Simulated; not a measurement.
# MnCoSi2: from a guess to a relaxed structure

The task: take a trial cell of MnCoSi2 to zero force and stress.

Method: DFT PBE, scalar-relativistic, plane waves, PAW.

## 1. The structure to begin with

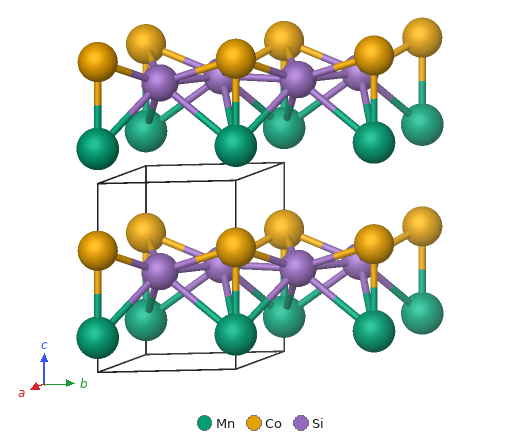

The starting structure, seen slightly off an axis (manganese teal, cobalt amber, silicon purple). 1×2×2 cells are drawn. Atoms on the faces are drawn again on the opposite ones.

Coordinates:

```
Mn Co Si
1.0
     3.83123    0.00000    0.00000
    -1.91562    3.31795    0.00000
     0.00000    0.00000    5.20569
Mn Co Si
1 1 2
Cartesian
  0.0000 0.0000 0.9572
  0.0000 0.0000 3.3549
  0.0000 2.2120 2.5853
  1.9156 1.1060 2.5853
```

A structure generator made this guess: random cell by space group and Wyckoff sites (P6mm, No. 183). Lengths come from tabulated atomic sizes and are only a guess.

## 2. The guess as it stands, on a coarse mesh

Contents of input.yaml:

```yaml
crystal:
  lattice:
    - [3.83123341, 0.0, 0.0]
    - [-1.9156167, 3.31794546, 0.0]
    - [0.0, 0.0, 5.20568664]
  atoms:
    - { symbol: Mn, position: [0.0, 0.0, 0.18387462], spin: 4.0 }
    - { symbol: Co, position: [0.0, 0.0, 0.64446099], spin: 3.0 }
    - { symbol: Si, position: [0.33333333, 0.66666667, 0.49663694] }
    - { symbol: Si, position: [0.66666667, 0.33333333, 0.49663694] }
basis:
  ecutwfc: 420
kpoints:
  mp_grid: { grid: [6, 6, 4] }
hamiltonian:
  xc: pbe
scf:
  occupations: { method: gaussian, width: 0.1 }
  lower_state_search: "off"
output:
  forces: true
  stress: true
  eigenvalues: true
  populations: true
magnetization:
  spin_polarized: true
```

Command:

```sh
dft run input.yaml --threads 1 --pin off --max-ram 2560MiB --backend cpu --events-out ev --progress --plain --runs-dir out
```

Standard output, cut to the lines that bear on the results:

```text
Warning: RAYON_NUM_THREADS=1 ignored (pool sized by the plan → 1); use --threads N
[...]
Pseudopotentials: kind: paw
Pseudopotential: Mn, paw, valence charge 15, recommended cutoff 420 eV (normal), Mn.paw
Pseudopotential: Co, paw, valence charge 17, recommended cutoff 420 eV (normal), Co.paw
Pseudopotential: Si, paw, valence charge 4, recommended cutoff 420 eV (normal), Si.paw
Functional definition: PBE
[...]
Crystal: 4 atoms, lattice volume = 66.174 Å³
Basis set: ecut = 420 eV, 1289 PW (Γ), exchange–correlation on 54×54×72 points (8 copies of the dense FFT grid, shifted against one another)
Bands: 29, of which v1, the nominal top of the filled ones, is band 20 counted from 1 (19 counted from 0)
Symmetry: 12 space group operations
Space group: P6mm (ITA 183), of the structure as read, at distance tolerance 4.0e-5 Å
Magnetic group: BNS 183.185 (UNI 1415), of the structure as read, at distance tolerance 4.0e-5 Å
k-points: 21 of 144 (time reversal used)
[...]
Starting moments: Σ|m| = 7 μB on 2 of 4 sites
[...]
SCF iter   1: F=—  HF=-10295.642703 eV  |F-HF|=—  |Δ(HF+E_count)|=         —  Δρ=1.94e-1 (↑5.55e-2 ↓1.94e-1)  dr2=1.89e1  dr2_m=8.97e0  M=4.384 μB ∫|m|=5.045 μB  β_m=0.30  ethr=3.10e-3  ⟨swp⟩=6.8  Hψ=5906  notcnv=0
[...]
spin=Collinear: Kerker preconditioning applied to the charge; magnetization (m = ρ↑ − ρ↓) channel mixes plain (no charge-response kernel on spin).
[...]
SCF converged after 20 iterations
an eigenvalue changed by more than its tolerance at an iteration that met the thresholds in force, so the SCF went on 2 times, its first undamped step at iteration 18: the last check found none over its tolerance
Magnetization: 4.3144 μB (22.1572 up, 17.8428 down)
Absolute magnetization: 4.7417 μB (∫|ρ↑−ρ↓|, with the PAW one-centre terms)
Spin contamination: 0.2458 ħ² per cell (⟨S²⟩ above its minimum at these occupations)
Per-site moments (μB) at R_I (Å): [(3.6011281639815493, 0.9890381790609775), (0.35746531471665943, 0.966074024361997), (-0.03314967971479875, 0.9124350016220562), (-0.03314967971479872, 0.9124350016220562)]
Free energy (F): -10294.395923 eV
[...]
E sigma→0 (E₀):  -10294.391280 eV
Entropy (-TS):   -0.009286 eV (-2.322 meV/atom)
Fermi energy:    10.219601 eV
[...]
--- Forces (eV/Å), atoms counted from 1 ---
  atom   1  Mn     0.00000000     0.00000000    -0.30263990
  atom   2  Co     0.00000000     0.00000000     0.49697606
  atom   3  Si    -0.00000000     0.00000000    -0.09716491
  atom   4  Si     0.00000000    -0.00000000    -0.09716491
[...]
--- Stress (GPa, compression-positive) ---
       10.602767       0.000000       0.000000
        0.000000      10.602767       0.000000
        0.000000      -0.000000      -5.434658
  P = ⅓ Tr σ = 5.2570 GPa (52.570 kbar)
--- Band table (eV; the first three rows and the last of 42) ---
[...]
--- Löwdin populations: 4 sites ---
  site symbol       q [e]    m [muB]
     0     Mn     14.3083     4.0599
     1     Co     16.7066     0.4214
     2     Si      4.2169    -0.0782
     3     Si      4.2169    -0.0782
  spilling = 0.013780 (of n_electrons = 40.000000)
```

It took 15 s on 1 thread of Intel Xeon at 2.70GHz, shared host; peak memory 0.43 GiB.

By site:

| atom | moment in the atom's sphere (μB) | Löwdin electrons |
| --- | --- | --- |
| Mn1 | 3.60 | 14.31 |
| Co2 | 0.36 | 16.71 |
| Si3 | -0.03 | 4.22 |
| Si4 | -0.03 | 4.22 |

The Löwdin counts miss 0.55 of the 40 electrons, which the atomic orbitals do not span, so they are no charges.

The probe gives pressure 5.3 GPa, largest force 0.50 eV/Å, gap on this mesh none (metal). A guess like this is first relaxed loosely on the coarse mesh.

## 3. A loose first relaxation

input.yaml, as its differences from that of step 2:

```diff
@@ -26 +26,6 @@
   spin_polarized: true
+relax:
+  adjacent_minimum: "off"
+  f_tol: 0.04
+  max_steps: 70
+  cell: { stress_tol: 0.4 }
```

Command:

```sh
dft run input.yaml --threads 1 --pin off --max-ram 2560MiB --backend cpu --events-out ev --progress --plain --runs-dir out
```

Standard output:

```text
Warning: RAYON_NUM_THREADS=1 ignored (pool sized by the plan → 1); use --threads N
Engine: dft, x86_64-unknown-linux-gnu
[... 5 set-up lines as earlier in the session ...]
  parameter kappa = 0.804
  parameter beta = 0.06672455060314922
  exchange = pbe_x(kappa = kappa, mu = beta*pi^2/3)
  correlation = pbe_c(beta = beta)
Crystal: 4 atoms, lattice volume = 66.174 Å³
Basis set: ecut = 420 eV, 1289 PW (Γ), exchange–correlation on 54×54×72 points (8 copies of the dense FFT grid, shifted against one another)
Bands: 29, of which v1, the nominal top of the filled ones, is band 20 counted from 1 (19 counted from 0)
[... 2 set-up lines as earlier in the session ...]
Magnetic group: BNS 183.185 (UNI 1415), of the structure as read, at distance tolerance 4.0e-5 Å
k-points: 21 of 144 (time reversal used)
Non-local potential: Mn, projectors of the file, l = 0: 3, l = 1: 2, l = 2: 3, l = 3: 1
Non-local potential: Co, projectors of the file, l = 0: 3, l = 1: 2, l = 2: 3, l = 3: 1
Non-local potential: Si, projectors of the file, l = 0: 2, l = 1: 2, l = 2: 2
PAW form: soft (Blöchl's): semilocal exchange-correlation on the pseudo side does not see the compensation charge
PAW one-centre angular grid: Mn, 590 points (default); XC on 64 Gauss nodes
PAW one-centre angular grid: Co, 590 points (default); XC on 64 Gauss nodes
PAW one-centre angular grid: Si, 110 points (default); XC on 64 Gauss nodes
Initial density: superposition of atomic densities (chi_scale 0.1, normalization cell)
Starting moments: Σ|m| = 7 μB on 2 of 4 sites
Initial wavefunctions: pseudopotential atomic-orbital guess
Functional: x = pbe(κ = 0.804, μ = 0.2195149727645171), c = pbe(β = 0.06672455060314922)
SCF iter   1: F=—  HF=-10295.642703 eV  |F-HF|=—  |Δ(HF+E_count)|=         —  Δρ=1.94e-1 (↑5.55e-2 ↓1.94e-1)  dr2=1.89e1  dr2_m=8.97e0  M=4.384 μB ∫|m|=5.045 μB  β_m=0.30  ethr=3.10e-3  ⟨swp⟩=6.8  Hψ=5906  notcnv=0
preconditioner: auto → Kerker (q_TF=auto, 2.509 Å⁻¹)  [metal: Δε(μ)=0.121 eV  Ē_g=7.969 eV  σ=0.100 eV  W_gap=0.49  n_scr=22 (ndim 8)  ℏωp=22.4 eV  f_vac=0.000  D(μ)=0.99/eV (n_scr^D=2)]
spin=Collinear: Kerker preconditioning applied to the charge; magnetization (m = ρ↑ − ρ↓) channel mixes plain (no charge-response kernel on spin).
SCF iter   2: F=—  HF=-10295.450397 eV  |F-HF|=—  |Δ(HF+E_count)|=   1.92e-1  Δρ=1.23e-1 (↑1.23e-1 ↓7.74e-2)  dr2=1.75e1  dr2_m=1.06e0  M=5.296 μB ∫|m|=5.779 μB  β_m=0.30  ethr=3.10e-3  ⟨swp⟩=3.0  Hψ=2917  notcnv=0  defer=97
SCF iter   3: F=—  HF=-10294.677259 eV  |F-HF|=—  |Δ(HF+E_count)|=   7.73e-1  Δρ=1.12e-1 (↑6.20e-2 ↓1.12e-1)  dr2=5.67e0  dr2_m=4.35e0  M=4.547 μB ∫|m|=5.292 μB  β_m=0.30  ethr=3.10e-3  ⟨swp⟩=2.5  Hψ=2745  notcnv=0  defer=90
Mixer restart at iter 3: flushing history
spin-set hold released at iteration 3 (the charge has settled, or the pull on large starting moments outlasts its swing): the magnetisation degrees of freedom join the quasi-Newton model from the next iteration; the mixer history was flushed
SCF iter   4: F=—  HF=-10294.646269 eV  |F-HF|=—  |Δ(HF+E_count)|=   3.10e-2  Δρ=7.79e-2 (↑7.79e-2 ↓2.99e-2)  dr2=3.13e0  dr2_m=1.18e0  M=4.815 μB ∫|m|=5.447 μB  β_m=0.36  ethr=3.10e-3  ⟨swp⟩=2.3  Hψ=1890  notcnv=0  defer=90
SCF iter   5: F=—  HF=-10294.972354 eV  |F-HF|=—  |Δ(HF+E_count)|=   3.26e-1  Δρ=1.17e-1 (↑2.30e-2 ↓1.17e-1)  dr2=9.33e0  dr2_m=2.46e0  M=4.342 μB ∫|m|=5.000 μB  β_m=0.10  ethr=3.10e-3  ⟨swp⟩=2.2  Hψ=2384  notcnv=0  defer=102  recentre
SCF iter   6: F=—  HF=-10294.468319 eV  |F-HF|=—  |Δ(HF+E_count)|=   5.04e-1  Δρ=4.89e-2 (↑4.89e-2 ↓3.60e-2)  dr2=9.33e-1  dr2_m=1.01e0  M=4.578 μB ∫|m|=5.208 μB  β_m=0.13  ethr=3.10e-3  ⟨swp⟩=2.1  Hψ=1959  notcnv=0  defer=102
SCF iter   7: F=—  HF=-10294.414654 eV  |F-HF|=—  |Δ(HF+E_count)|=   5.37e-2  Δρ=2.91e-2 (↑1.67e-2 ↓2.91e-2)  dr2=5.19e-1  dr2_m=2.95e-1  M=4.378 μB ∫|m|=4.975 μB  β_m=0.30  ethr=2.33e-3  ⟨swp⟩=2.1  Hψ=1724  notcnv=0  defer=98
SCF iter   8: F=—  HF=-10294.394328 eV  |F-HF|=—  |Δ(HF+E_count)|=   2.03e-2  Δρ=1.34e-2 (↑1.34e-2 ↓1.22e-2)  dr2=3.66e-1  dr2_m=6.52e-3  M=4.270 μB ∫|m|=4.772 μB  β_m=0.65  ethr=1.30e-3  ⟨swp⟩=2.4  Hψ=1907  notcnv=0  defer=96
SCF iter   9: F=—  HF=-10294.397125 eV  |F-HF|=—  |Δ(HF+E_count)|=   2.80e-3  Δρ=9.27e-3 (↑6.86e-3 ↓9.27e-3)  dr2=1.51e-1  dr2_m=3.43e-3  M=4.279 μB ∫|m|=4.729 μB  β_m=0.77  ethr=9.16e-4  ⟨swp⟩=1.6  Hψ=1477  notcnv=0  defer=96
SCF iter  10: F=—  HF=-10294.396946 eV  |F-HF|=—  |Δ(HF+E_count)|=   1.78e-4  Δρ=5.47e-3 (↑3.18e-3 ↓5.47e-3)  dr2=4.87e-2  dr2_m=1.30e-3  M=4.297 μB ∫|m|=4.725 μB  β_m=0.89  ethr=3.77e-4  ⟨swp⟩=2.0  Hψ=1420  notcnv=0  defer=96
SCF iter  11: F=—  HF=-10294.397872 eV  |F-HF|=—  |Δ(HF+E_count)|=   9.26e-4  Δρ=5.02e-3 (↑3.02e-3 ↓5.02e-3)  dr2=3.38e-2  dr2_m=1.01e-3  M=4.304 μB ∫|m|=4.732 μB  β_m=0.66  ethr=1.22e-4  ⟨swp⟩=1.6  Hψ=1281  notcnv=0  defer=96
SCF iter  12: F=—  HF=-10294.396010 eV  |F-HF|=—  |Δ(HF+E_count)|=   1.86e-3  Δρ=1.43e-3 (↑9.21e-4 ↓1.43e-3)  dr2=3.14e-3  dr2_m=9.50e-5  M=4.313 μB ∫|m|=4.737 μB  β_m=0.79  ethr=8.45e-5  ⟨swp⟩=1.0  Hψ=1118  notcnv=0  defer=96
SCF iter  13: F=—  HF=-10294.395870 eV  |F-HF|=—  |Δ(HF+E_count)|=   1.40e-4  Δρ=2.30e-4 (↑2.30e-4 ↓1.19e-4)  dr2=7.98e-5  dr2_m=1.01e-5  M=4.314 μB ∫|m|=4.738 μB  β_m=0.90  ethr=7.84e-6  ⟨swp⟩=1.0  Hψ=1185  notcnv=0  defer=96
SCF iter  14: F=—  HF=-10294.395922 eV  |F-HF|=—  |Δ(HF+E_count)|=   5.23e-5  Δρ=1.12e-4 (↑5.43e-5 ↓1.12e-4)  dr2=7.08e-6  dr2_m=2.86e-6  M=4.315 μB ∫|m|=4.739 μB  β_m=0.95  ethr=2.00e-7  ⟨swp⟩=2.0  Hψ=1551  notcnv=0  defer=96
SCF iter  15: F=—  HF=-10294.395924 eV  |F-HF|=—  |Δ(HF+E_count)|=   1.69e-6  Δρ=7.09e-5 (↑7.09e-5 ↓6.81e-5)  dr2=1.26e-5  dr2_m=1.08e-7  M=4.314 μB ∫|m|=4.739 μB  β_m=0.95  ethr=1.77e-8  ⟨swp⟩=2.0  Hψ=1574  notcnv=0  defer=96
SCF iter  16: F=—  HF=-10294.395923 eV  |F-HF|=—  |Δ(HF+E_count)|=   7.78e-7  Δρ=8.81e-6 (↑8.81e-6 ↓7.54e-6)  dr2=1.57e-7  dr2_m=2.75e-9  M=4.314 μB ∫|m|=4.739 μB  β_m=0.94  ethr=1.77e-8  ⟨swp⟩=1.7  Hψ=1236  notcnv=0  defer=96
iter 17 did not close the SCF: its close was put off until two iterations running show no level that it waits for move by more than its bar (scf_convergence_deferred on its scf_iter line)
SCF iter  17: F=-10294.395923 eV  HF=-10294.395923 eV  |F-HF|=7.36e-8  |Δ(HF+E_count)|=  2.84e-10  Δρ=7.88e-6 (↑4.92e-6 ↓7.88e-6)  dr2=8.29e-8  dr2_m=1.90e-9  M=4.314 μB ∫|m|=4.739 μB  β_m=0.97  ethr=2.50e-10  ⟨swp⟩=10.7  Hψ=5067  notcnv=0
iter 18 did not close the SCF: its close was put off until two iterations running show no level that it waits for move by more than its bar (scf_convergence_deferred on its scf_iter line)
SCF iter  18: F=-10294.395923 eV  HF=-10294.395923 eV  |F-HF|=2.42e-8  |Δ(HF+E_count)|=   4.05e-9  Δρ=4.05e-6 (↑2.83e-6 ↓4.05e-6)  dr2=2.70e-8  dr2_m=2.47e-10  M=4.314 μB ∫|m|=4.739 μB  β_m=0.83  ethr=2.07e-10  ⟨swp⟩=2.6  Hψ=3560  notcnv=0
SCF iter  19: F=-10294.395923 eV  HF=-10294.395923 eV  |F-HF|=2.15e-10  |Δ(HF+E_count)|=   1.28e-9  Δρ=5.81e-7 (↑2.36e-7 ↓5.81e-7)  dr2=4.53e-10  dr2_m=3.06e-11  M=4.314 μB ∫|m|=4.739 μB  ethr=6.75e-11  ⟨swp⟩=2.0  Hψ=3320  notcnv=0
SCF 1 converged in 19 iterations: F = -10294.395923 eV  dr2 = 4.53e-10
relax step   1: F+E_penalty+E_count = -10294.39592307 eV  Δ(F+E_penalty+E_count) = +0.000e0 eV  max|allowed force component| = 4.970e-1 eV/Å  Δτ_max = 0.0000 Å  P = +5.257 GPa  Ω = 66.174 Å³  (19 SCF iters, dr2 threshold 1.00e-7 eV, accepted)
[... from here on, the SCF cycles and remarks between the steps are left out ...]
relax step   2: F+E_penalty+E_count = -10294.61605088 eV  Δ(F+E_penalty+E_count) = -2.201e-1 eV  max|allowed force component| = 3.615e-1 eV/Å  Δτ_max = 0.0636 Å  P = +2.815 GPa  Ω = 64.826 Å³  energy of the carried Pulay correction = +4.852e-4 eV  (14 SCF iters, dr2 threshold 4.00e-7 eV, accepted)
relax step   3: F+E_penalty+E_count = -10294.69985729 eV  Δ(F+E_penalty+E_count) = -8.381e-2 eV  max|allowed force component| = 6.546e-1 eV/Å  Δτ_max = 0.1175 Å  P = +1.508 GPa  Ω = 63.465 Å³  energy of the carried Pulay correction = +9.854e-4 eV  (14 SCF iters, dr2 threshold 4.00e-7 eV, accepted)
relax step   4: F+E_penalty+E_count = -10294.74797636 eV  Δ(F+E_penalty+E_count) = -4.812e-2 eV  max|allowed force component| = 3.752e-1 eV/Å  Δτ_max = 0.0626 Å  P = -0.379 GPa  Ω = 65.492 Å³  energy of the carried Pulay correction = +2.443e-4 eV  (12 SCF iters, dr2 threshold 4.00e-7 eV, accepted)
relax step   5: F+E_penalty+E_count = -10294.94782601 eV  Δ(F+E_penalty+E_count) = -1.998e-1 eV  max|allowed force component| = 4.739e-1 eV/Å  Δτ_max = 0.2000 Å  P = -2.753 GPa  Ω = 68.684 Å³  energy of the carried Pulay correction = -8.780e-4 eV  (13 SCF iters, dr2 threshold 4.00e-7 eV, accepted)
relax step   6: F+E_penalty+E_count = -10295.04469241 eV  Δ(F+E_penalty+E_count) = -9.687e-2 eV  max|allowed force component| = 4.660e-1 eV/Å  Δτ_max = 0.1940 Å  P = -3.579 GPa  Ω = 70.076 Å³  energy of the carried Pulay correction = -1.351e-3 eV  (14 SCF iters, dr2 threshold 4.00e-7 eV, accepted)
relax step   7: F+E_penalty+E_count = -10295.10978754 eV  Δ(F+E_penalty+E_count) = -6.510e-2 eV  max|allowed force component| = 8.638e-2 eV/Å  Δτ_max = 0.0324 Å  P = +1.895 GPa  Ω = 65.876 Å³  energy of the carried Pulay correction = +1.064e-4 eV  (13 SCF iters, dr2 threshold 4.00e-7 eV, accepted)
relax step   8: F+E_penalty+E_count = -10295.09393287 eV  Δ(F+E_penalty+E_count) = +1.585e-2 eV  max|allowed force component| = 2.862e-1 eV/Å  Δτ_max = 0.0646 Å  P = -1.039 GPa  Ω = 68.332 Å³  energy of the carried Pulay correction = -7.567e-4 eV  (11 SCF iters, dr2 threshold 4.00e-7 eV, rejected (line search))
relax step   9: F+E_penalty+E_count = -10295.11734124 eV  Δ(F+E_penalty+E_count) = -7.554e-3 eV  max|allowed force component| = 6.559e-4 eV/Å  Δτ_max = 0.0083 Å  P = -0.056 GPa  Ω = 67.248 Å³  energy of the carried Pulay correction = -3.796e-4 eV  (14 SCF iters, accepted)
relax step  10: F+E_penalty+E_count = -10295.11972327 eV  Δ(F+E_penalty+E_count) = -2.382e-3 eV  max|allowed force component| = 6.573e-4 eV/Å  Δτ_max = 0.0000 Å  P = +0.034 GPa  Ω = 67.248 Å³  stress off target by 5.85e-2 GPa  SCF on the basis re-selected at this cell (its energy is not comparable with the rows above)  (10 SCF iters)
basis re-selected at this cell: Δ(F+E_penalty+E_count) = -2.382e-3 eV, ΔP = +0.090 GPa vs the last step (what re-selecting the basis moved, of the pressure what is left beyond the Pulay correction that the steps carried, after the strain that the cell walked since its last selection, with what the two solves' SCF thresholds leave and, on support functions, any second-order correction that the steps lacked; it is no measure of the basis error at this ecutwfc). This SCF's stress stands 5.85e-2 GPa from its target on what of the cell is left free (relax.cell.stress_tol is 4.00e-1 GPa) and its largest allowed force component is 6.57e-4 eV/Å (relax.f_tol is 4.00e-2 eV/Å): within both
SCF converged after 10 iterations
Magnetization: 4.1188 μB (22.0594 up, 17.9406 down)
Absolute magnetization: 4.7239 μB (∫|ρ↑−ρ↓|, with the PAW one-centre terms)
Spin contamination: 0.4305 ħ² per cell (⟨S²⟩ above its minimum at these occupations)
Per-site moments (μB) at R_I (Å): [(3.9477781217243155, 0.9884788740371433), (-0.02057600207735915, 0.9586153367498766), (-0.05111118961050638, 0.9586153227125904), (-0.05111118961050625, 0.9586153227125904)]
Free energy (F): -10295.119723 eV
Harris-Foulkes:  -10295.119723 eV  (|F-HF|=1.64e-10)
Internal energy: -10295.108734 eV  (E = F + TS)
E sigma→0 (E₀):  -10295.114229 eV
Entropy (-TS):   -0.010989 eV (-2.747 meV/atom)
Fermi energy:    10.457973 eV
--- Per-component energies (eV) ---
  E_band       = -668.610268
  E_kinetic    = 843.000723
  E_local      = -7084.681230  (includes V_loc(G=0)·N_el)
  E_nonlocal   = 755.830400
  E_hartree    = 3033.078703
  E_xc         = -382.544232
  E_vxc        = -443.571540  (∫ρ·V_xc dr)
  E_paw        = -3848.488697  (= ΣΔE_a)
  E_vpaw       = -805.345796  (= ΣTr[D̂ρ^β])
  E_aug_tail   = 0.000053  (compensation charges beyond the density's cutoff)
  E_ewald      = -3611.304453
  E_smearing   = -0.010989  (= −TS)
  E_closure    = -0.000000  (closes the sum)
  Σ components = -10295.119723   (vs F -10295.119723, Δ=0.00e0)
--- Forces (eV/Å), atoms counted from 1 ---
  atom   1  Mn     0.00000000     0.00000000     0.00058637
  atom   2  Co     0.00000000     0.00000000     0.00065728
  atom   3  Si    -0.00000000    -0.00000000    -0.00062183
  atom   4  Si     0.00000000     0.00000000    -0.00062183
  max |Σ_I F_I| component: 2.50e-8 eV/Å
--- Stress (GPa, compression-positive) ---
        0.058525      -0.000000       0.000000
       -0.000000       0.058525       0.000000
        0.000000       0.000000      -0.015100
  P = ⅓ Tr σ = 0.0340 GPa (0.340 kbar)
--- Band table (eV; the first three rows and the last of 42) ---
  k-point 0 ↑: bands = ["-84.8126", "-71.1903", "-48.2690", "-48.2690", "-47.8511", "-39.9735", "-39.9735", "-39.8795", "-2.3618", "5.0890", "5.0890", "6.2606", "6.3054", "6.9773", "6.9773", "7.3017", "7.6884", "7.6884", "9.2917", "9.2917", "10.0013", "10.1572", "10.1572", "11.6542", "11.6542", "11.8310", "15.7153", "16.5685", "17.7041"]
[... 3 lines left out ...]
--- Relaxed structure (9 steps of the walk, 8 accepted, 1 SCFs on fresh bases) ---
  F+E_penalty+E_count = -10295.11972327 eV   max|allowed force component| = 6.573e-4 eV/Å   (the final SCF, on the basis selected at the relaxed cell)
  cell:  # Å, volume = 67.2475 Å³
    - [4.02514046994483, -3.0328561453593962e-9, 4.256577941019515e-34]
    - [-2.0125702323458845, 3.4858739022894847, -1.0750590731879365e-34]
    - [1.1567246657215998e-33, 3.304927616347428e-34, 4.792736021863938]
  atoms:
    - { symbol: Mn, position: [-7.411187995816015e-35, -2.9143858377598506e-34, 0.0803521837539879] }
    - { symbol: Co, position: [-1.9046053279266917e-34, -2.3822987979710443e-34, 0.5803637823530948] }
    - { symbol: Si, position: [0.33333333333333326, 0.6666666666666666, 0.5804467619464585] }
    - { symbol: Si, position: [0.6666666666666665, 0.3333333333333332, 0.5804467619464585] }
--- Löwdin populations: 4 sites ---
  site symbol       q [e]    m [muB]
     0     Mn     14.3431     4.4356
     1     Co     16.7280    -0.0000
     2     Si      4.1845    -0.1596
     3     Si      4.1845    -0.1596
  spilling = 0.013998 (of n_electrons = 40.000000)
```

Wall time 2.4 min (1 thread of Intel Xeon at 2.70GHz, shared host); peak memory 0.45 GiB.

Relaxation path:

```
step  E - E(step 1) (eV/cell)  largest force component (eV/Å)  pressure (GPa)  volume (Å³)
   1                   0.0000                          0.4970            5.26        66.17
   2                  -0.2201                          0.3615            2.81        64.83
   3                  -0.3039                          0.6546            1.51        63.47
   4                  -0.3521                          0.3752           -0.38        65.49
   5                  -0.5519                          0.4739           -2.75        68.68
   6                  -0.6488                          0.4660           -3.58        70.08
   7                  -0.7139                          0.0864            1.89        65.88
   8                  -0.6980                          0.2862           -1.04        68.33
   9                  -0.7214                          0.0007           -0.06        67.25
  10                  -0.7238                          0.0007            0.03        67.25
```

Step 1 is the start. Step 10 repeats the geometry before it on a plane-wave basis chosen anew for that cell, so its energy need not be comparable with the rows above. Step 8 was tried and not accepted.

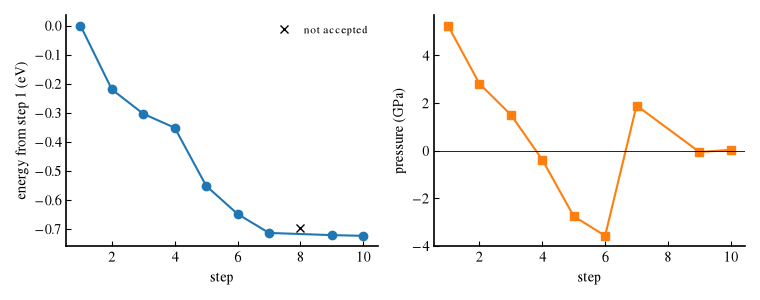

Energy and pressure along the relaxation.

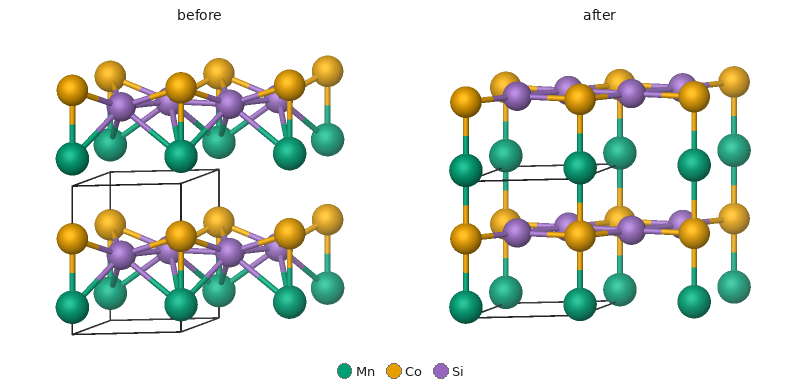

The structure before (left) and after (right) the relaxation, drawn at the same scale.

|  | before | after | change |
| --- | --- | --- | --- |
| a (Å) | 3.831 | 4.025 | +5.1 % |
| b (Å) | 3.831 | 4.025 | +5.1 % |
| c (Å) | 5.206 | 4.793 | -7.9 % |
| volume (Å³/atom) | 16.54 | 16.81 | +1.6 % |
| shortest distance (Å) | 2.212 | 2.324 | +5.1 % |
| space group (0.01 Å) | P6mm | P6/mmm | changed |

Site by site:

| atom | moment in the atom's sphere (μB) | Löwdin electrons |
| --- | --- | --- |
| Mn1 | 3.95 | 14.34 |
| Co2 | -0.02 | 16.73 |
| Si3 | -0.05 | 4.18 |
| Si4 | -0.05 | 4.18 |

The Löwdin counts miss 0.56 of the 40 electrons, which the atomic orbitals do not span, so they are no charges.

(Part 1 of 2 ends here.)
